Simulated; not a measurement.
# Run report: AlHCl$_{2}$, molecular dynamics (part 1 of 2)

The run: molecular dynamics of AlHCl$_{2}$. Method and program: RKS r2SCAN/def2-SVP.

It belongs to a series of runs on one base structure; here: dynamics from the start. Figures and captions count atoms from 1; the log counts them from 0 in places.

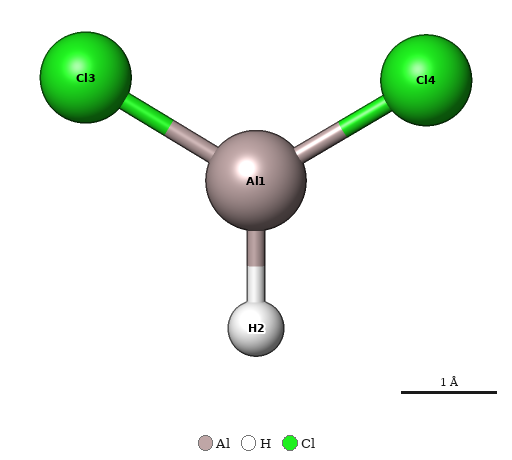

*The input geometry (ball-and-stick view, seen on its broad side; atoms are numbered from 1 in the order of the input). Sticks mark near contacts.*

Bond lengths as drawn: Al–Cl 2.09 Å and Al–H 1.57 Å.

Input:
```yaml
crystal:
  periodic: [false, false, false]
  atoms:
    - { symbol: Al, position_ang: [0.0, 0.0, -0.020299] }
    - { symbol: H, position_ang: [0.0, 0.0, 1.545549] }
    - { symbol: Cl, position_ang: [1.796542, 0.0, -1.097625] }
    - { symbol: Cl, position_ang: [-1.796542, 0.0, -1.097625] }
basis:
  gaussian: { orbitals: def2-SVP }
hamiltonian:
  xc: r2scan
md:
  timestep: 0.25
  n_steps: 150
  ensemble: nvt_langevin
  temperature: 500.0
  initial_velocities: maxwell_boltzmann
  seed: 349341
  friction: 0.001
```

Launch command:
```bash
dft run input.yaml --threads 1 --pin off --max-ram 2048MiB --backend cpu --events-out ev --progress --plain --runs-dir out
```

Log:
```
Engine: dft, x86_64-unknown-linux-gnu
Functional definition: r2SCAN
  parameter k0 = 0.174
  parameter k1 = 0.065
  parameter a1 = 4.9479
  exchange = r2scan_x(k0 = k0, k1 = k1, a1 = a1)
  correlation = r2scan_c
641 factors; their error is unknown
mean field evaluation 1: about -31649.3523 eV, gradient 1.6e1 eV
mean field evaluation 2: about -31649.4344 eV, gradient 1.5e1 eV
mean field evaluation 4: about -31650.0382 eV, gradient 3.1e-1 eV
mean field evaluation 8: about -31649.9953 eV, gradient 3.4e-3 eV
mean field -31649.99531952 eV, -1163.1158748548 hartree, gradient 6.5e-5 eV, S^2 0.000000; 0 other end points of the search recorded, 0 dependent functions left out
the calculation of the forces begins
reference -31649.99532856 eV, -1163.1158751871 hartree; 24, 24 occupied and 35, 35 virtual orbitals, 641 factors
md step     0: t =     0.00 fs  T =   375.0 K  F+E_penalty+E_count = -31649.99531952 eV  E_kin = 0.193890 eV  (25 SCF iters)
these checks for a lower state are left out or cut short: starts, cluster_reference, orbital_swaps, neighbouring_geometries, increment
641 factors; their error is unknown
mean field evaluation 16: about -31649.9952 eV, gradient 4.1e-5 eV
mean field -31649.99523783 eV, -1163.1158718528 hartree, gradient 8.9e-6 eV, S^2 0.000000; 0 other end points of the search recorded, 0 dependent functions left out
the calculation of the forces begins
reference -31649.99524687 eV, -1163.1158721851 hartree; 24, 24 occupied and 35, 35 virtual orbitals, 641 factors
md step     1: t =     0.25 fs  T =   378.9 K  F+E_penalty+E_count = -31649.99523783 eV  E_kin = 0.195930 eV  (23 SCF iters)
[... from here on the SCF iterations and repeated set-up lines of each step are left out, up to the last step ...]
md step     2: t =     0.50 fs  T =   378.5 K  F+E_penalty+E_count = -31649.99499781 eV  E_kin = 0.195695 eV  (23 SCF iters)
md step     3: t =     0.75 fs  T =   375.6 K  F+E_penalty+E_count = -31649.99461056 eV  E_kin = 0.194198 eV  (22 SCF iters)
md step     4: t =     1.00 fs  T =   371.9 K  F+E_penalty+E_count = -31649.99408628 eV  E_kin = 0.192262 eV  (23 SCF iters)
md step     5: t =     1.25 fs  T =   365.8 K  F+E_penalty+E_count = -31649.99343388 eV  E_kin = 0.189141 eV  (22 SCF iters)
md step     6: t =     1.50 fs  T =   363.2 K  F+E_penalty+E_count = -31649.99267114 eV  E_kin = 0.187813 eV  (22 SCF iters)
md step     7: t =     1.75 fs  T =   359.4 K  F+E_penalty+E_count = -31649.99179895 eV  E_kin = 0.185816 eV  (21 SCF iters)
md step     8: t =     2.00 fs  T =   362.7 K  F+E_penalty+E_count = -31649.99080436 eV  E_kin = 0.187521 eV  (22 SCF iters)
md step     9: t =     2.25 fs  T =   350.9 K  F+E_penalty+E_count = -31649.98970532 eV  E_kin = 0.181439 eV  (22 SCF iters)
md step    10: t =     2.50 fs  T =   338.6 K  F+E_penalty+E_count = -31649.98852825 eV  E_kin = 0.175080 eV  (22 SCF iters)
md step    11: t =     2.75 fs  T =   336.5 K  F+E_penalty+E_count = -31649.98726238 eV  E_kin = 0.173977 eV  (22 SCF iters)
md step    12: t =     3.00 fs  T =   345.1 K  F+E_penalty+E_count = -31649.98590737 eV  E_kin = 0.178405 eV  (22 SCF iters)
md step    13: t =     3.25 fs  T =   342.5 K  F+E_penalty+E_count = -31649.98449511 eV  E_kin = 0.177098 eV  (22 SCF iters)
md step    14: t =     3.50 fs  T =   332.4 K  F+E_penalty+E_count = -31649.98305673 eV  E_kin = 0.171888 eV  (22 SCF iters)
md step    15: t =     3.75 fs  T =   326.2 K  F+E_penalty+E_count = -31649.98156217 eV  E_kin = 0.168646 eV  (22 SCF iters)
md step    16: t =     4.00 fs  T =   319.9 K  F+E_penalty+E_count = -31649.98003494 eV  E_kin = 0.165390 eV  (21 SCF iters)
md step    17: t =     4.25 fs  T =   325.2 K  F+E_penalty+E_count = -31649.97850861 eV  E_kin = 0.168165 eV  (22 SCF iters)
md step    18: t =     4.50 fs  T =   321.4 K  F+E_penalty+E_count = -31649.97698732 eV  E_kin = 0.166174 eV  (21 SCF iters)
md step    19: t =     4.75 fs  T =   316.6 K  F+E_penalty+E_count = -31649.97548196 eV  E_kin = 0.163717 eV  (22 SCF iters)
md step    20: t =     5.00 fs  T =   318.8 K  F+E_penalty+E_count = -31649.97397515 eV  E_kin = 0.164857 eV  (22 SCF iters)
md step    21: t =     5.25 fs  T =   317.7 K  F+E_penalty+E_count = -31649.97249311 eV  E_kin = 0.164245 eV  (22 SCF iters)
md step    22: t =     5.50 fs  T =   312.6 K  F+E_penalty+E_count = -31649.97107888 eV  E_kin = 0.161624 eV  (26 SCF iters)
md step    23: t =     5.75 fs  T =   306.4 K  F+E_penalty+E_count = -31649.96969250 eV  E_kin = 0.158408 eV  (22 SCF iters)
md step    24: t =     6.00 fs  T =   300.9 K  F+E_penalty+E_count = -31649.96829624 eV  E_kin = 0.155600 eV  (22 SCF iters)
md step    25: t =     6.25 fs  T =   295.8 K  F+E_penalty+E_count = -31649.96688818 eV  E_kin = 0.152956 eV  (23 SCF iters)
md step    26: t =     6.50 fs  T =   296.2 K  F+E_penalty+E_count = -31649.96543990 eV  E_kin = 0.153152 eV  (22 SCF iters)
md step    27: t =     6.75 fs  T =   294.5 K  F+E_penalty+E_count = -31649.96395393 eV  E_kin = 0.152245 eV  (23 SCF iters)
md step    28: t =     7.00 fs  T =   290.1 K  F+E_penalty+E_count = -31649.96245364 eV  E_kin = 0.149988 eV  (23 SCF iters)
md step    29: t =     7.25 fs  T =   289.1 K  F+E_penalty+E_count = -31649.96093003 eV  E_kin = 0.149455 eV  (23 SCF iters)
md step    30: t =     7.50 fs  T =   286.9 K  F+E_penalty+E_count = -31649.95937109 eV  E_kin = 0.148339 eV  (23 SCF iters)
md step    31: t =     7.75 fs  T =   294.0 K  F+E_penalty+E_count = -31649.95775197 eV  E_kin = 0.152033 eV  (23 SCF iters)
md step    32: t =     8.00 fs  T =   286.2 K  F+E_penalty+E_count = -31649.95604066 eV  E_kin = 0.147980 eV  (23 SCF iters)
md step    33: t =     8.25 fs  T =   283.0 K  F+E_penalty+E_count = -31649.95428375 eV  E_kin = 0.146305 eV  (23 SCF iters)
md step    34: t =     8.50 fs  T =   285.9 K  F+E_penalty+E_count = -31649.95252335 eV  E_kin = 0.147829 eV  (22 SCF iters)
md step    35: t =     8.75 fs  T =   273.1 K  F+E_penalty+E_count = -31649.95074095 eV  E_kin = 0.141223 eV  (22 SCF iters)
md step    36: t =     9.00 fs  T =   267.5 K  F+E_penalty+E_count = -31649.94892846 eV  E_kin = 0.138333 eV  (22 SCF iters)
md step    37: t =     9.25 fs  T =   266.8 K  F+E_penalty+E_count = -31649.94709019 eV  E_kin = 0.137964 eV  (23 SCF iters)
md step    38: t =     9.50 fs  T =   261.2 K  F+E_penalty+E_count = -31649.94524786 eV  E_kin = 0.135055 eV  (23 SCF iters)
md step    39: t =     9.75 fs  T =   256.8 K  F+E_penalty+E_count = -31649.94338255 eV  E_kin = 0.132773 eV  (23 SCF iters)
md step    40: t =    10.00 fs  T =   256.7 K  F+E_penalty+E_count = -31649.94148773 eV  E_kin = 0.132711 eV  (22 SCF iters)
md step    41: t =    10.25 fs  T =   258.0 K  F+E_penalty+E_count = -31649.93961050 eV  E_kin = 0.133404 eV  (23 SCF iters)
md step    42: t =    10.50 fs  T =   248.4 K  F+E_penalty+E_count = -31649.93779234 eV  E_kin = 0.128455 eV  (18 SCF iters)
md step    43: t =    10.75 fs  T =   244.0 K  F+E_penalty+E_count = -31649.93601763 eV  E_kin = 0.126161 eV  (18 SCF iters)
md step    44: t =    11.00 fs  T =   245.5 K  F+E_penalty+E_count = -31649.93422279 eV  E_kin = 0.126951 eV  (18 SCF iters)
md step    45: t =    11.25 fs  T =   246.6 K  F+E_penalty+E_count = -31649.93240551 eV  E_kin = 0.127520 eV  (19 SCF iters)
md step    46: t =    11.50 fs  T =   238.2 K  F+E_penalty+E_count = -31649.93066993 eV  E_kin = 0.123165 eV  (26 SCF iters)
md step    47: t =    11.75 fs  T =   231.1 K  F+E_penalty+E_count = -31649.92909537 eV  E_kin = 0.119502 eV  (18 SCF iters)
md step    48: t =    12.00 fs  T =   229.3 K  F+E_penalty+E_count = -31649.92763360 eV  E_kin = 0.118552 eV  (19 SCF iters)
md step    49: t =    12.25 fs  T =   229.8 K  F+E_penalty+E_count = -31649.92626984 eV  E_kin = 0.118839 eV  (18 SCF iters)
md step    50: t =    12.50 fs  T =   229.4 K  F+E_penalty+E_count = -31649.92505209 eV  E_kin = 0.118615 eV  (19 SCF iters)
md step    51: t =    12.75 fs  T =   235.5 K  F+E_penalty+E_count = -31649.92397343 eV  E_kin = 0.121738 eV  (18 SCF iters)
md step    52: t =    13.00 fs  T =   234.9 K  F+E_penalty+E_count = -31649.92300516 eV  E_kin = 0.121476 eV  (18 SCF iters)
md step    53: t =    13.25 fs  T =   228.2 K  F+E_penalty+E_count = -31649.92214439 eV  E_kin = 0.117971 eV  (18 SCF iters)
md step    54: t =    13.50 fs  T =   225.6 K  F+E_penalty+E_count = -31649.92141410 eV  E_kin = 0.116657 eV  (19 SCF iters)
md step    55: t =    13.75 fs  T =   219.2 K  F+E_penalty+E_count = -31649.92083918 eV  E_kin = 0.113326 eV  (19 SCF iters)
md step    56: t =    14.00 fs  T =   212.6 K  F+E_penalty+E_count = -31649.92040314 eV  E_kin = 0.109938 eV  (18 SCF iters)
md step    57: t =    14.25 fs  T =   215.8 K  F+E_penalty+E_count = -31649.92006381 eV  E_kin = 0.111581 eV  (19 SCF iters)
md step    58: t =    14.50 fs  T =   210.4 K  F+E_penalty+E_count = -31649.91978123 eV  E_kin = 0.108808 eV  (19 SCF iters)
md step    59: t =    14.75 fs  T =   200.5 K  F+E_penalty+E_count = -31649.91953192 eV  E_kin = 0.103685 eV  (19 SCF iters)
md step    60: t =    15.00 fs  T =   192.5 K  F+E_penalty+E_count = -31649.91930102 eV  E_kin = 0.099540 eV  (19 SCF iters)
md step    61: t =    15.25 fs  T =   192.4 K  F+E_penalty+E_count = -31649.91907458 eV  E_kin = 0.099466 eV  (19 SCF iters)
md step    62: t =    15.50 fs  T =   198.7 K  F+E_penalty+E_count = -31649.91888391 eV  E_kin = 0.102758 eV  (19 SCF iters)
md step    63: t =    15.75 fs  T =   201.0 K  F+E_penalty+E_count = -31649.91874641 eV  E_kin = 0.103906 eV  (18 SCF iters)
md step    64: t =    16.00 fs  T =   197.3 K  F+E_penalty+E_count = -31649.91858907 eV  E_kin = 0.101993 eV  (19 SCF iters)
md step    65: t =    16.25 fs  T =   191.2 K  F+E_penalty+E_count = -31649.91840470 eV  E_kin = 0.098866 eV  (19 SCF iters)
md step    66: t =    16.50 fs  T =   193.3 K  F+E_penalty+E_count = -31649.91822125 eV  E_kin = 0.099947 eV  (19 SCF iters)
md step    67: t =    16.75 fs  T =   193.2 K  F+E_penalty+E_count = -31649.91806588 eV  E_kin = 0.099910 eV  (19 SCF iters)
md step    68: t =    17.00 fs  T =   192.8 K  F+E_penalty+E_count = -31649.91794320 eV  E_kin = 0.099666 eV  (18 SCF iters)
md step    69: t =    17.25 fs  T =   187.9 K  F+E_penalty+E_count = -31649.91781137 eV  E_kin = 0.097138 eV  (19 SCF iters)
md step    70: t =    17.50 fs  T =   188.6 K  F+E_penalty+E_count = -31649.91771454 eV  E_kin = 0.097525 eV  (18 SCF iters)
md step    71: t =    17.75 fs  T =   184.9 K  F+E_penalty+E_count = -31649.91770562 eV  E_kin = 0.095605 eV  (18 SCF iters)
md step    72: t =    18.00 fs  T =   189.8 K  F+E_penalty+E_count = -31649.91779696 eV  E_kin = 0.098119 eV  (18 SCF iters)
md step    73: t =    18.25 fs  T =   192.3 K  F+E_penalty+E_count = -31649.91800960 eV  E_kin = 0.099405 eV  (18 SCF iters)
md step    74: t =    18.50 fs  T =   192.5 K  F+E_penalty+E_count = -31649.91835344 eV  E_kin = 0.099550 eV  (18 SCF iters)
md step    75: t =    18.75 fs  T =   192.5 K  F+E_penalty+E_count = -31649.91886728 eV  E_kin = 0.099546 eV  (26 SCF iters)
md step    76: t =    19.00 fs  T =   192.7 K  F+E_penalty+E_count = -31649.91952885 eV  E_kin = 0.099641 eV  (19 SCF iters)
md step    77: t =    19.25 fs  T =   194.1 K  F+E_penalty+E_count = -31649.92028375 eV  E_kin = 0.100350 eV  (19 SCF iters)
md step    78: t =    19.50 fs  T =   196.3 K  F+E_penalty+E_count = -31649.92112970 eV  E_kin = 0.101470 eV  (18 SCF iters)
md step    79: t =    19.75 fs  T =   196.4 K  F+E_penalty+E_count = -31649.92206144 eV  E_kin = 0.101540 eV  (18 SCF iters)
md step    80: t =    20.00 fs  T =   191.8 K  F+E_penalty+E_count = -31649.92308848 eV  E_kin = 0.099160 eV  (18 SCF iters)
md step    81: t =    20.25 fs  T =   195.3 K  F+E_penalty+E_count = -31649.92418868 eV  E_kin = 0.101001 eV  (18 SCF iters)
md step    82: t =    20.50 fs  T =   195.9 K  F+E_penalty+E_count = -31649.92526381 eV  E_kin = 0.101288 eV  (18 SCF iters)
md step    83: t =    20.75 fs  T =   196.6 K  F+E_penalty+E_count = -31649.92631639 eV  E_kin = 0.101646 eV  (18 SCF iters)
md step    84: t =    21.00 fs  T =   202.2 K  F+E_penalty+E_count = -31649.92739843 eV  E_kin = 0.104557 eV  (18 SCF iters)
md step    85: t =    21.25 fs  T =   197.8 K  F+E_penalty+E_count = -31649.92850380 eV  E_kin = 0.102284 eV  (18 SCF iters)
md step    86: t =    21.50 fs  T =   196.8 K  F+E_penalty+E_count = -31649.92966682 eV  E_kin = 0.101729 eV  (19 SCF iters)
md step    87: t =    21.75 fs  T =   197.2 K  F+E_penalty+E_count = -31649.93090140 eV  E_kin = 0.101935 eV  (18 SCF iters)
md step    88: t =    22.00 fs  T =   192.0 K  F+E_penalty+E_count = -31649.93221345 eV  E_kin = 0.099285 eV  (18 SCF iters)
md step    89: t =    22.25 fs  T =   188.0 K  F+E_penalty+E_count = -31649.93356741 eV  E_kin = 0.097214 eV  (19 SCF iters)
md step    90: t =    22.50 fs  T =   189.9 K  F+E_penalty+E_count = -31649.93495865 eV  E_kin = 0.098177 eV  (19 SCF iters)
md step    91: t =    22.75 fs  T =   193.4 K  F+E_penalty+E_count = -31649.93636015 eV  E_kin = 0.100011 eV  (22 SCF iters)
md step    92: t =    23.00 fs  T =   202.6 K  F+E_penalty+E_count = -31649.93773294 eV  E_kin = 0.104729 eV  (21 SCF iters)
md step    93: t =    23.25 fs  T =   206.9 K  F+E_penalty+E_count = -31649.93909748 eV  E_kin = 0.106980 eV  (22 SCF iters)
md step    94: t =    23.50 fs  T =   213.6 K  F+E_penalty+E_count = -31649.94045380 eV  E_kin = 0.110437 eV  (22 SCF iters)
md step    95: t =    23.75 fs  T =   211.8 K  F+E_penalty+E_count = -31649.94180038 eV  E_kin = 0.109522 eV  (22 SCF iters)
md step    96: t =    24.00 fs  T =   214.4 K  F+E_penalty+E_count = -31649.94310407 eV  E_kin = 0.110850 eV  (22 SCF iters)
md step    97: t =    24.25 fs  T =   212.3 K  F+E_penalty+E_count = -31649.94435007 eV  E_kin = 0.109772 eV  (23 SCF iters)
md step    98: t =    24.50 fs  T =   214.4 K  F+E_penalty+E_count = -31649.94555800 eV  E_kin = 0.110846 eV  (23 SCF iters)
md step    99: t =    24.75 fs  T =   218.7 K  F+E_penalty+E_count = -31649.94675339 eV  E_kin = 0.113064 eV  (23 SCF iters)
md step   100: t =    25.00 fs  T =   222.1 K  F+E_penalty+E_count = -31649.94793394 eV  E_kin = 0.114817 eV  (22 SCF iters)
md step   101: t =    25.25 fs  T =   216.3 K  F+E_penalty+E_count = -31649.94907093 eV  E_kin = 0.111854 eV  (22 SCF iters)
md step   102: t =    25.50 fs  T =   217.1 K  F+E_penalty+E_count = -31649.95016271 eV  E_kin = 0.112267 eV  (25 SCF iters)
md step   103: t =    25.75 fs  T =   216.9 K  F+E_penalty+E_count = -31649.95123609 eV  E_kin = 0.112160 eV  (22 SCF iters)
md step   104: t =    26.00 fs  T =   218.7 K  F+E_penalty+E_count = -31649.95230098 eV  E_kin = 0.113069 eV  (23 SCF iters)
md step   105: t =    26.25 fs  T =   222.4 K  F+E_penalty+E_count = -31649.95338939 eV  E_kin = 0.114997 eV  (22 SCF iters)
md step   106: t =    26.50 fs  T =   219.4 K  F+E_penalty+E_count = -31649.95447978 eV  E_kin = 0.113441 eV  (22 SCF iters)
md step   107: t =    26.75 fs  T =   220.5 K  F+E_penalty+E_count = -31649.95554826 eV  E_kin = 0.114028 eV  (21 SCF iters)
md step   108: t =    27.00 fs  T =   228.0 K  F+E_penalty+E_count = -31649.95663339 eV  E_kin = 0.117888 eV  (21 SCF iters)
md step   109: t =    27.25 fs  T =   227.1 K  F+E_penalty+E_count = -31649.95773678 eV  E_kin = 0.117416 eV  (22 SCF iters)
md step   110: t =    27.50 fs  T =   230.9 K  F+E_penalty+E_count = -31649.95883176 eV  E_kin = 0.119403 eV  (22 SCF iters)
md step   111: t =    27.75 fs  T =   227.5 K  F+E_penalty+E_count = -31649.95991825 eV  E_kin = 0.117608 eV  (22 SCF iters)
md step   112: t =    28.00 fs  T =   232.5 K  F+E_penalty+E_count = -31649.96101747 eV  E_kin = 0.120200 eV  (22 SCF iters)
md step   113: t =    28.25 fs  T =   233.5 K  F+E_penalty+E_count = -31649.96210911 eV  E_kin = 0.120724 eV  (23 SCF iters)
md step   114: t =    28.50 fs  T =   231.7 K  F+E_penalty+E_count = -31649.96315572 eV  E_kin = 0.119821 eV  (22 SCF iters)
md step   115: t =    28.75 fs  T =   226.4 K  F+E_penalty+E_count = -31649.96413103 eV  E_kin = 0.117037 eV  (23 SCF iters)
md step   116: t =    29.00 fs  T =   235.9 K  F+E_penalty+E_count = -31649.96508498 eV  E_kin = 0.121956 eV  (23 SCF iters)
md step   117: t =    29.25 fs  T =   235.9 K  F+E_penalty+E_count = -31649.96606532 eV  E_kin = 0.121987 eV  (22 SCF iters)
md step   118: t =    29.50 fs  T =   244.4 K  F+E_penalty+E_count = -31649.96707811 eV  E_kin = 0.126370 eV  (23 SCF iters)
md step   119: t =    29.75 fs  T =   246.0 K  F+E_penalty+E_count = -31649.96810400 eV  E_kin = 0.127192 eV  (22 SCF iters)
md step   120: t =    30.00 fs  T =   250.2 K  F+E_penalty+E_count = -31649.96911819 eV  E_kin = 0.129358 eV  (22 SCF iters)
md step   121: t =    30.25 fs  T =   249.5 K  F+E_penalty+E_count = -31649.97008740 eV  E_kin = 0.128999 eV  (22 SCF iters)
md step   122: t =    30.50 fs  T =   250.7 K  F+E_penalty+E_count = -31649.97101124 eV  E_kin = 0.129610 eV  (22 SCF iters)
md step   123: t =    30.75 fs  T =   251.1 K  F+E_penalty+E_count = -31649.97192513 eV  E_kin = 0.129853 eV  (22 SCF iters)
md step   124: t =    31.00 fs  T =   252.8 K  F+E_penalty+E_count = -31649.97279299 eV  E_kin = 0.130697 eV  (22 SCF iters)
md step   125: t =    31.25 fs  T =   255.4 K  F+E_penalty+E_count = -31649.97360353 eV  E_kin = 0.132061 eV  (24 SCF iters)
md step   126: t =    31.50 fs  T =   249.6 K  F+E_penalty+E_count = -31649.97437009 eV  E_kin = 0.129029 eV  (23 SCF iters)
md step   127: t =    31.75 fs  T =   240.5 K  F+E_penalty+E_count = -31649.97509230 eV  E_kin = 0.124360 eV  (22 SCF iters)
md step   128: t =    32.00 fs  T =   237.1 K  F+E_penalty+E_count = -31649.97576212 eV  E_kin = 0.122607 eV  (22 SCF iters)
md step   129: t =    32.25 fs  T =   232.6 K  F+E_penalty+E_count = -31649.97637581 eV  E_kin = 0.120288 eV  (22 SCF iters)
md step   130: t =    32.50 fs  T =   230.7 K  F+E_penalty+E_count = -31649.97692373 eV  E_kin = 0.119307 eV  (23 SCF iters)
md step   131: t =    32.75 fs  T =   230.9 K  F+E_penalty+E_count = -31649.97740273 eV  E_kin = 0.119374 eV  (23 SCF iters)
md step   132: t =    33.00 fs  T =   232.2 K  F+E_penalty+E_count = -31649.97782456 eV  E_kin = 0.120052 eV  (23 SCF iters)
md step   133: t =    33.25 fs  T =   226.8 K  F+E_penalty+E_count = -31649.97820702 eV  E_kin = 0.117274 eV  (22 SCF iters)
md step   134: t =    33.50 fs  T =   230.1 K  F+E_penalty+E_count = -31649.97857407 eV  E_kin = 0.118945 eV  (22 SCF iters)
md step   135: t =    33.75 fs  T =   227.5 K  F+E_penalty+E_count = -31649.97893775 eV  E_kin = 0.117648 eV  (22 SCF iters)
md step   136: t =    34.00 fs  T =   225.0 K  F+E_penalty+E_count = -31649.97927701 eV  E_kin = 0.116333 eV  (22 SCF iters)
md step   137: t =    34.25 fs  T =   221.6 K  F+E_penalty+E_count = -31649.97956460 eV  E_kin = 0.114570 eV  (23 SCF iters)
md step   138: t =    34.50 fs  T =   227.3 K  F+E_penalty+E_count = -31649.97980012 eV  E_kin = 0.117512 eV  (23 SCF iters)
md step   139: t =    34.75 fs  T =   228.5 K  F+E_penalty+E_count = -31649.97998744 eV  E_kin = 0.118162 eV  (22 SCF iters)
md step   140: t =    35.00 fs  T =   230.2 K  F+E_penalty+E_count = -31649.98012073 eV  E_kin = 0.119028 eV  (22 SCF iters)
md step   141: t =    35.25 fs  T =   223.2 K  F+E_penalty+E_count = -31649.98018972 eV  E_kin = 0.115405 eV  (22 SCF iters)
md step   142: t =    35.50 fs  T =   213.3 K  F+E_penalty+E_count = -31649.98022225 eV  E_kin = 0.110284 eV  (22 SCF iters)
md step   143: t =    35.75 fs  T =   216.9 K  F+E_penalty+E_count = -31649.98029521 eV  E_kin = 0.112172 eV  (22 SCF iters)
md step   144: t =    36.00 fs  T =   211.8 K  F+E_penalty+E_count = -31649.98041621 eV  E_kin = 0.109494 eV  (21 SCF iters)
md step   145: t =    36.25 fs  T =   213.6 K  F+E_penalty+E_count = -31649.98055346 eV  E_kin = 0.110420 eV  (21 SCF iters)
md step   146: t =    36.50 fs  T =   213.0 K  F+E_penalty+E_count = -31649.98070485 eV  E_kin = 0.110132 eV  (21 SCF iters)
md step   147: t =    36.75 fs  T =   209.2 K  F+E_penalty+E_count = -31649.98083059 eV  E_kin = 0.108159 eV  (24 SCF iters)
md step   148: t =    37.00 fs  T =   211.7 K  F+E_penalty+E_count = -31649.98094651 eV  E_kin = 0.109457 eV  (21 SCF iters)
md step   149: t =    37.25 fs  T =   210.2 K  F+E_penalty+E_count = -31649.98108129 eV  E_kin = 0.108689 eV  (22 SCF iters)
these checks for a lower state are left out or cut short: starts, cluster_reference, orbital_swaps, neighbouring_geometries, increment
641 factors; their error is unknown
mean field -31649.98119509 eV, -1163.1153557920 hartree, gradient 7.2e-6 eV, S^2 0.000000; 0 other end points of the search recorded, 0 dependent functions left out
the calculation of the forces begins
reference -31649.98120413 eV, -1163.1153561240 hartree; 24, 24 occupied and 35, 35 virtual orbitals, 641 factors
641 factors; their error is unknown
mean field -31649.98119510 eV, -1163.1153557920 hartree, gradient 7.1e-6 eV, S^2 0.000000; 1 other end points of the search recorded, 0 dependent functions left out
the calculation of the forces begins
reference -31649.98120413 eV, -1163.1153561240 hartree; 24, 24 occupied and 35, 35 virtual orbitals, 641 factors
md step   150: t =    37.50 fs  T =   208.4 K  F+E_penalty+E_count = -31649.98119510 eV  E_kin = 0.107736 eV  (23 SCF iters)
```

The r2SCAN/def2-SVP dynamics run behind this (4 atoms in its input) needed 2.8 min (wall time) on one thread of Intel Xeon 6975P-C (Granite Rapids), with a peak memory of 0.12 GiB. The host was shared, so the time is rough. The program was a development build.
